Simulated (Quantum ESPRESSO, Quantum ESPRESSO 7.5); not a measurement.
**2H-MoSe2, 2 layers, AA' stacking against a metal electrode, stepped through the charge of the slab**

What law, if any, do the results for 2H-MoSe2, 2 layers, AA' stacking against a metal electrode follow against the charge of the slab?

Method: plane-wave DFT, PBE, GBRV ultrasoft pseudopotentials (geometry by pw.x at PBE-D3(BJ), GBRV ultrasoft), in Quantum ESPRESSO 7.5.

### 1. Starting point

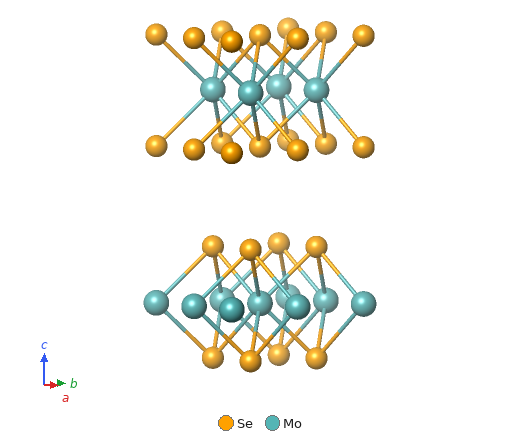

Start, viewed from the side, with the c axis up; selenium orange, molybdenum teal. 2×2×1 cells are drawn. Bonds to atoms that aren't drawn are left out. Some periodic images of atoms are drawn too.

The cell holds 6 atoms: 4 Se and 2 Mo. Its edges and angles: a = 3.320 Å, b = 3.320 Å, c = 26.262 Å, α = 90.0°, β = 90.0°, γ = 120.0°. It derives from MoSe2. Vacuum lies along c.

Set-up: The slab is relaxed neutral under PBE-D3(BJ), then held. ESM with bc3: vacuum below and a metal electrode about 6 Å above the top atoms. Fermi-Dirac smearing of 0.004 Ry and a dense mesh. Charges are set per cell from the starting area.

Members 2, 3, 4.5, 6, 7 and 8 took the same steps and show in the table alone.

### 2. Variable-cell relaxation of the reference

What the set-up leaves free in this member is relaxed.

ref.relax.in

```
&control
  prefix = 'ref.relax'
  outdir = './out'
  pseudo_dir = './pseudo'
  nstep = 80
  forc_conv_thr = 0.0004
  calculation = 'vc-relax'
  etot_conv_thr = 1e-06
/
&system
  ibrav = 0
  nat = 6
  ntyp = 2
  ecutwfc = 50
  ecutrho = 250
  vdw_corr = 'grimme-d3'
  dftd3_version = 4
  occupations = 'smearing'
  smearing = 'fd'
  degauss = 0.004
/
&electrons
  conv_thr = 1e-09
  mixing_beta = 0.4
  electron_maxstep = 120
  mixing_mode = 'plain'
/
&ions
/
&cell
  cell_dofree = '2Dxy'
  press_conv_thr = 0.3
/
ATOMIC_SPECIES
  Se  78.9710  se_pbe_v1.uspp.F.UPF
  Mo  95.9500  mo_pbe_v1.uspp.F.UPF
CELL_PARAMETERS angstrom
  3.32000000000000 0.00000000000000 0.00000000000000
  -1.66000000000000 2.87520434056434 0.00000000000000
  0.00000000000000 0.00000000000000 26.26212734710064
ATOMIC_POSITIONS crystal
  Se  0.333333333300 0.666666666700 0.304621171555
  Mo  0.000000000000 0.000000000000 0.371848468622
  Se  0.333333333300 0.666666666700 0.439075765689
  Se  0.000000000000 0.000000000000 0.560924234311
  Mo  0.333333333300 0.666666666700 0.628151531378
  Se  0.000000000000 0.000000000000 0.695378828445
K_POINTS automatic
  12 12 1 0 0 0
```

The run is started by

```bash
OMP_NUM_THREADS=1 mpirun -n 4 pw.x -nk 4 -in ref.relax.in > ref.relax.out
```

The program printed:

```text
Program PWSCF v.7.5 starts
[citation notice left out]

     Parallel version (MPI & OpenMP), running on       4 processor cores
     Number of MPI processes:                 4
     Threads/MPI process:                     1

     MPI processes distributed on     1 nodes
[...]
Current dimensions of program PWSCF are:
     Max number of different atomic species (ntypx) = 10
     Max number of k-points (npk) =  40000
     Max angular momentum in pseudopotentials (lmaxx) =  4
     Message from routine setup:
     using ibrav=0 with symmetry is DISCOURAGED, use correct ibrav instead

     K-points division:     npool     =       4
     Subspace diagonalization in iterative solution of the eigenvalue problem:
     a serial algorithm will be used

     G-vector sticks info
     --------------------
     sticks:   dense  smooth     PW     G-vecs:    dense   smooth      PW
     Sum         673     547    163               113001    80749   13329

     Using Slab Decomposition

     bravais-lattice index     =            0
     lattice parameter (alat)  =       6.2739  a.u.
     unit-cell volume          =    1691.7388 (a.u.)^3
     number of atoms/cell      =            6
     number of atomic types    =            2
     number of electrons       =        52.00
     number of Kohn-Sham states=           31
     kinetic-energy cutoff     =      50.0000  Ry
     charge density cutoff     =     250.0000  Ry
     scf convergence threshold =      1.0E-09
     mixing beta               =       0.4000
     number of iterations used =            8  plain     mixing
     energy convergence thresh.=      1.0E-06
     force convergence thresh. =      4.0E-04
     press convergence thresh. =      3.0E-01
     Exchange-correlation= SLA  PW   PBE  PBE
                           (   1   4   3   4   0   0   0)
     nstep                     =           80

     celldm(1)=   6.273891  celldm(2)=   0.000000  celldm(3)=   0.000000
     celldm(4)=   0.000000  celldm(5)=   0.000000  celldm(6)=   0.000000

     crystal axes: (cart. coord. in units of alat)
               a(1) = (   1.000000   0.000000   0.000000 )
               a(2) = (  -0.500000   0.866025   0.000000 )
               a(3) = (   0.000000   0.000000   7.910279 )

     reciprocal axes: (cart. coord. in units 2 pi/alat)
               b(1) = (  1.000000  0.577350 -0.000000 )
               b(2) = (  0.000000  1.154701  0.000000 )
               b(3) = (  0.000000 -0.000000  0.126418 )

     PseudoPot. # 1 for Se read from file:
     ./pseudo/se_pbe_v1.uspp.F.UPF
     Pseudo is Ultrasoft + core correction, Zval =  6.0
     Generated by new atomic code, or converted to UPF format
     Using radial grid of  877 points,  6 beta functions with:
                l(1) =   0
                l(2) =   0
                l(3) =   1
                l(4) =   1
                l(5) =   2
                l(6) =   2
     Q(r) pseudized with  8 coefficients,  rinner =    1.300   1.300   1.300
                                                       1.300   1.300

     PseudoPot. # 2 for Mo read from file:
     ./pseudo/mo_pbe_v1.uspp.F.UPF
     Pseudo is Ultrasoft + core correction, Zval = 14.0
     Generated by new atomic code, or converted to UPF format
     Using radial grid of  889 points,  6 beta functions with:
                l(1) =   0
                l(2) =   0
                l(3) =   1
                l(4) =   1
                l(5) =   2
                l(6) =   2
     Q(r) pseudized with  6 coefficients,  rinner =    1.000   1.000   1.000
                                                       1.000   1.000

     atomic species   valence    mass     pseudopotential
     Se                6.00    78.97100     Se( 1.00)
     Mo               14.00    95.95000     Mo( 1.00)

     12 Sym. Ops., with inversion, found ( 6 have fractional translation)

   Cartesian axes

     site n.     atom                  positions (alat units)
         1        Se     tau(   1) = (  -0.0000000   0.5773503   2.4096386  )
         2        Mo     tau(   2) = (   0.0000000   0.0000000   2.9414253  )
         3        Se     tau(   3) = (  -0.0000000   0.5773503   3.4732119  )
         4        Se     tau(   4) = (   0.0000000   0.0000000   4.4370674  )
         5        Mo     tau(   5) = (  -0.0000000   0.5773503   4.9688541  )
         6        Se     tau(   6) = (   0.0000000   0.0000000   5.5006408  )

     --------------------------------------------
     DFT-D3 Dispersion Correction (3-body terms):
     --------------------------------------------
       Reference C6 values for interpolation:

         atom   Coordination number   C6
         Se         0.000           427.35
         Se         0.990           427.57
         Se         1.981           421.05
         Mo         0.000          1691.79
         Mo         1.942          1004.01
         Mo        11.056           674.22

       Values used:

         atom   Coordination number  R0_AB[au]  C6      C8
         Se         3.819            3.332    421.05  29958.36
         Mo         8.787            3.547    674.22  77634.20
         Se         3.926            3.332    421.05  29958.36
         Se         3.926            3.332    421.05  29958.36
         Mo         8.787            3.547    674.22  77634.20
         Se         3.819            3.332    421.05  29958.36

         Molecular C6 ( Ry / a.u.^6 ) =     17945.55

     number of k points=    19  Fermi-Dirac smearing, width (Ry)=  0.0040
                       cart. coord. in units 2pi/alat
        k(    1) = (   0.0000000   0.0000000   0.0000000), wk =   0.0138889
        k(    2) = (   0.0000000   0.0962250   0.0000000), wk =   0.0833333
        k(    3) = (   0.0000000   0.1924501   0.0000000), wk =   0.0833333
        k(    4) = (   0.0000000   0.2886751   0.0000000), wk =   0.0833333
        k(    5) = (   0.0000000   0.3849002   0.0000000), wk =   0.0833333
        k(    6) = (   0.0000000   0.4811252   0.0000000), wk =   0.0833333
        k(    7) = (   0.0000000  -0.5773503   0.0000000), wk =   0.0416667
        k(    8) = (   0.0833333   0.1443376   0.0000000), wk =   0.0833333
        k(    9) = (   0.0833333   0.2405626   0.0000000), wk =   0.1666667
        k(   10) = (   0.0833333   0.3367877   0.0000000), wk =   0.1666667
[...]
k(   19) = (   0.3333333   0.5773503   0.0000000), wk =   0.0277778

     Dense  grid:   113001 G-vectors     FFT dimensions: (  36,  36, 250)

     Smooth grid:    80749 G-vectors     FFT dimensions: (  30,  30, 225)

[...]
hartree contribution      =    1262.03401598 Ry
     xc contribution           =    -157.61163180 Ry
     ewald contribution        =     951.10588123 Ry
     DFT-D3 Dispersion         =      -0.16746292 Ry

     convergence has been achieved in  11 iterations

     negative rho (up, down):  2.553E-03 0.000E+00

     Forces acting on atoms (cartesian axes, Ry/au):

     atom    1 type  1   force =     0.00000000    0.00000000    0.01730484
     atom    2 type  2   force =    -0.00000000   -0.00000000    0.00126862
     atom    3 type  1   force =     0.00000000    0.00000000   -0.01533911
     atom    4 type  1   force =    -0.00000000   -0.00000000    0.01533911
     atom    5 type  2   force =    -0.00000000   -0.00000000   -0.00126862
     atom    6 type  1   force =     0.00000000    0.00000000   -0.01730484

     Total force =     0.032752     Total SCF correction =     0.000082

     Computing stress (Cartesian axis) and pressure

     negative rho (up, down):  2.553E-03 0.000E+00
          total   stress  (Ry/bohr**3)                   (kbar)     P=      -12.25
  -0.00004847   0.00000000   0.00000000           -7.13        0.00        0.00
  -0.00000000  -0.00004847   0.00000000           -0.00       -7.13        0.00
  -0.00000000  -0.00000000  -0.00015297           -0.00       -0.00      -22.50

     Energy error            =      8.8E-03 Ry
     Gradient error          =      1.7E-02 Ry/Bohr
     Cell gradient error     =      7.1E+00 kbar

     number of scf cycles    =   3
     number of bfgs steps    =   2

     enthalpy           old  =    -453.5461577891 Ry
     enthalpy           new  =    -453.5549386187 Ry

     CASE: enthalpy          _new < enthalpy          _old

     new trust radius        =       0.0455310455 bohr
     new conv_thr            =       0.0000000004 Ry

     new unit-cell volume =   1641.55754 a.u.^3 (   243.25373 Ang^3 )
     density =      3.46632 g/cm^3

CELL_PARAMETERS (angstrom)
   3.270389559  -0.000000000   0.000000000
  -1.635194780   2.832240439   0.000000000
   0.000000000   0.000000000  26.262127347

ATOMIC_POSITIONS (crystal)
Se               0.3333333333        0.6666666667        0.3079880763
Mo              -0.0000000000       -0.0000000000        0.3719238318
Se               0.3333333333        0.6666666667        0.4359050102
Se              -0.0000000000       -0.0000000000        0.5640949898
Mo               0.3333333333        0.6666666667        0.6280761682
Se              -0.0000000000       -0.0000000000        0.6920119237

[...]
NEW-OLD atomic charge density approx. for the potential
     New effective cutoffs (rho, wfc):  257.40   51.53

     negative rho (up, down):  2.496E-03 0.000E+00

     total cpu time spent up to now is      170.6 secs

     per-process dynamical memory:   126.5 Mb

[...]
!    total energy              =    -453.55651469 Ry
[...]
Total force =     0.003018     Total SCF correction =     0.000034
[...]
number of bfgs steps    =   3
[...]
new trust radius        =       0.0054678823 bohr
[...]
!    total energy              =    -453.55655815 Ry
[...]
Total force =     0.003330     Total SCF correction =     0.000004
[...]
number of bfgs steps    =   4
[...]
new trust radius        =       0.0084053124 bohr
[...]
!    total energy              =    -453.55660872 Ry
[...]
Total force =     0.004119     Total SCF correction =     0.000005
[...]
number of bfgs steps    =   5
[...]
new trust radius        =       0.0092458437 bohr
[...]
!    total energy              =    -453.55738583 Ry
[...]
Total force =     0.011121     Total SCF correction =     0.000030
[...]
number of bfgs steps    =  14
[...]
new trust radius        =       0.0952614541 bohr
[...]
Self-consistent Calculation

     iteration #  1     ecut=    50.00 Ry     beta= 0.40
     Davidson diagonalization with overlap
     ethr =  1.00E-06,  avg # of iterations = 11.2

     negative rho (up, down):  2.628E-03 0.000E+00

     total cpu time spent up to now is      768.6 secs

     total energy              =    -453.55678313 Ry
     estimated scf accuracy    <       0.00233500 Ry

[...]
iteration # 12     ecut=    50.00 Ry     beta= 0.40
[...]
negative rho (up, down):  2.602E-03 0.000E+00

[...]
End of self-consistent calculation

          k = 0.0000 0.0000 0.0000 ( 10053 PWs)   bands (ev):

   -58.4671 -58.4671 -32.6285 -32.6285 -32.4376 -32.4376 -32.4376 -32.4376
   -12.0492 -11.8890 -11.0395 -10.8178  -3.4815  -2.8858  -0.1278   0.2030
     0.2030   0.2115   0.2115   1.0374   1.2004   1.2004   1.2253   1.2253
     1.8855   2.5881   5.2462   5.2463   5.2913   5.2913   5.4791

          k =-0.0000 0.0972 0.0000 ( 10023 PWs)   bands (ev):

   -58.4655 -58.4655 -32.6247 -32.6246 -32.4560 -32.4560 -32.4418 -32.4418
   -11.9520 -11.7928 -10.9833 -10.7675  -3.3648  -2.7696  -0.2942  -0.0500
    -0.0350   0.2987   0.3107   0.5409   1.0391   1.0675   1.2555   1.5051
     1.8876   2.4805   5.0073   5.0120   5.1034   5.1691   5.2810

          k =-0.0000 0.1945 0.0000 ( 10050 PWs)   bands (ev):

   -58.4609 -58.4609 -32.6142 -32.6142 -32.5059 -32.5059 -32.4533 -32.4533
   -11.6733 -11.5178 -10.8222 -10.6239  -3.0517  -2.4653  -0.7158  -0.6577
    -0.6320  -0.1254   0.5630   0.5878   0.6603   0.6929   1.1544   1.5112
     1.7958   2.0762   4.3913   4.5936   4.7016   4.9456   4.9847

          k =-0.0000 0.2917 0.0000 ( 10078 PWs)   bands (ev):

   -58.4548 -58.4548 -32.5999 -32.5999 -32.5733 -32.5733 -32.4688 -32.4688
   -11.2535 -11.1072 -10.5808 -10.4120  -2.7024  -2.2001  -1.4414  -1.2879
    -1.1769  -0.8601   0.2238   0.2665   0.8118   0.9430   0.9839   1.1743
     1.5060   1.5762   4.0551   4.4252   4.5828   4.7160   4.8424

          k =-0.0000 0.3890 0.0000 ( 10094 PWs)   bands (ev):

   -58.4486 -58.4486 -32.6400 -32.6400 -32.5855 -32.5855 -32.4844 -32.4844
   -10.7697 -10.6423 -10.3066 -10.1792  -2.7829  -2.5484  -1.9921  -1.7399
    -1.5867  -1.2899  -0.1415  -0.0943   0.4902   0.7979   1.2758   1.3147
     1.3891   1.3969   4.1645   4.3537   4.4509   4.5169   5.2347

          k =-0.0000 0.4862 0.0000 ( 10098 PWs)   bands (ev):

   -58.4440 -58.4440 -32.6883 -32.6883 -32.5750 -32.5750 -32.4957 -32.4957
   -10.3508 -10.2545 -10.0751  -9.9971  -3.2666  -3.0961  -2.4174  -2.2694
    -1.6664  -1.3188  -0.3797  -0.3297   0.3470   0.5613   1.4147   1.5361
     1.5653   1.6786   4.2930   4.3415   4.4649   4.7042   5.5602

[...]
the Fermi energy is     3.1314 ev

!    total energy              =    -453.55761141 Ry
     estimated scf accuracy    <          4.9E-11 Ry
     smearing contrib. (-TS)   =      -0.00000013 Ry
     internal energy E=F+TS    =    -453.55761128 Ry

     The total energy is F=E-TS. E is the sum of the following terms:
     one-electron contribution =   -2658.64792534 Ry
     hartree contribution      =    1336.82276742 Ry
     xc contribution           =    -157.72909123 Ry
     ewald contribution        =    1026.16818493 Ry
     DFT-D3 Dispersion         =      -0.17154707 Ry

     convergence has been achieved in  12 iterations

     negative rho (up, down):  2.602E-03 0.000E+00

     Forces acting on atoms (cartesian axes, Ry/au):

     atom    1 type  1   force =    -0.00000000   -0.00000000   -0.00557359
     atom    2 type  2   force =     0.00000000   -0.00000000    0.00059481
     atom    3 type  1   force =     0.00000000    0.00000000    0.00551153
     atom    4 type  1   force =     0.00000000    0.00000000   -0.00551153
     atom    5 type  2   force =     0.00000000    0.
```

Run time: 18 min. Hardware: 4 MPI ranks of Arm Neoverse V1, shared host; peak memory 1 GiB; 73 min of CPU time.

The steps of the relaxation:

| step | energy less that of the first step (eV) | largest force (eV/Å) | volume (Å³) |
| --- | --- | --- | --- |
| 1 | 0.0000 | 1.4883 | 250.69 |
| 2 | -0.1956 | 1.0164 | 247.88 |
| 3 | -0.3150 | 0.4449 | 244.99 |
| 4 | -0.3365 | 0.0411 | 243.25 |
| 5 | -0.3371 | 0.0519 | 243.58 |
| 6 | -0.3378 | 0.0688 | 244.09 |
| 7 | -0.3385 | 0.0628 | 244.64 |
| 8 | -0.3390 | 0.0345 | 245.19 |
| 9 | -0.3393 | 0.0456 | 245.32 |
| 10 | -0.3397 | 0.0624 | 245.38 |
| 11 | -0.3403 | 0.0807 | 245.43 |
| 12 | -0.3413 | 0.1001 | 245.47 |
| 13 | -0.3429 | 0.1206 | 245.51 |
| 14 | -0.3452 | 0.1392 | 245.52 |
| 15 | -0.3483 | 0.1513 | 245.51 |
| 16 | -0.3514 | 0.1433 | 245.46 |
| 17 | -0.3526 | 0.1112 | 245.27 |
| 18 | -0.3540 | 0.0118 | 244.88 |
| 19 | -0.3540 | 0.0013 | 244.93 |
| 20 | -0.3540 | 0.0001 | 244.97 |
| 21 | -0.3532 | 0.0006 | 244.97 |

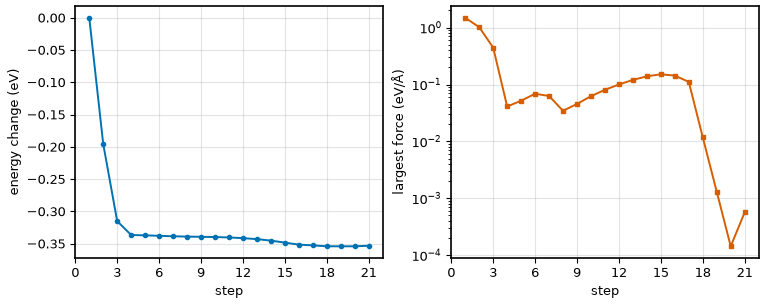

Energy and largest force along the relaxation.

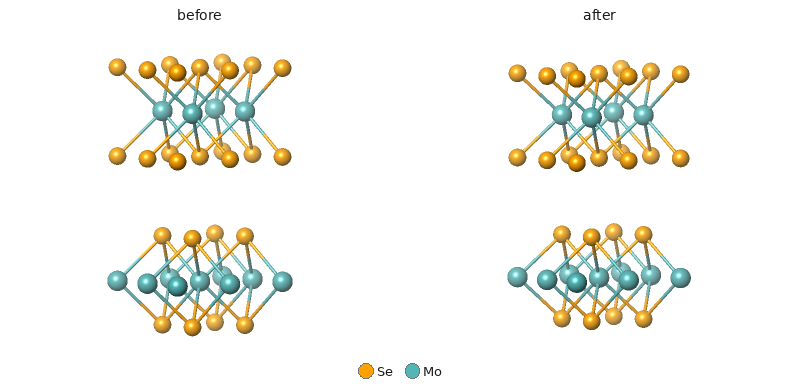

Before and after, at one scale. Bonds to atoms that aren't drawn are left out.

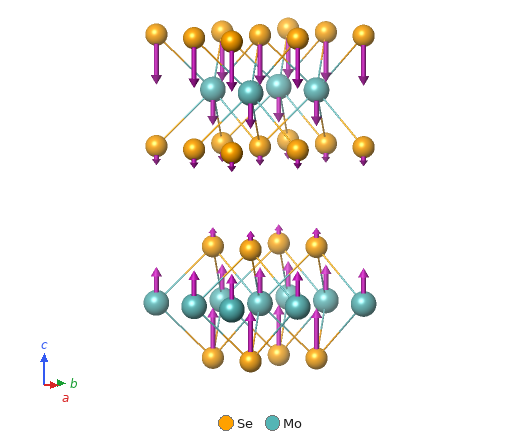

Displacements in the relaxation, exaggerated, measured against the changing cell; the longest in the cell stands for 0.24 Å. Bonds to atoms that aren't drawn are left out. 2×2×1 cells are drawn. Some periodic images of atoms are drawn too.

| cell as run | before | after | change |
| --- | --- | --- | --- |
| a (Å) | 3.320 | 3.282 | -1.1 % |
| b (Å) | 3.320 | 3.282 | -1.1 % |

The atoms that moved most (Å, along periodic axes as changes of fractional coordinates times the final cell, across vacuum about the mean position):

| atom | dx | dy | dz | length |
| --- | --- | --- | --- | --- |
| Se1 | 0.000 | 0.000 | 0.242 | 0.242 |
| Se6 | 0.000 | 0.000 | -0.242 | 0.242 |
| Mo5 | 0.000 | 0.000 | -0.150 | 0.150 |
| Mo2 | 0.000 | 0.000 | 0.150 | 0.150 |
| Se4 | 0.000 | 0.000 | -0.059 | 0.059 |
| Se3 | 0.000 | 0.000 | 0.059 | 0.059 |

 The last row is no step: it is a fresh SCF in the final cell with a new plane-wave basis, +1 meV from the row before.

Read from the output:

```
free energy  : -6170.9675 eV
Fermi energy : 3.134 eV
```

(Continued in part 2 of 3.)

[Logs are printed without paths, hosts, clocks, repeated set-up lines and the standing remarks that a program may print on its own settings, such as how far it seeks lower states.]

[Hosts, paths, dates, database ids (printed as entryN), source tags and the programs' standing remarks are cut or masked in the printed files.]

[Maps of the electrostatic potential energy from the unnamed code leave out the sawtooth potential of an applied field or a dipole correction, so their vacuum need not be flat; planar profiles and work functions include it.]
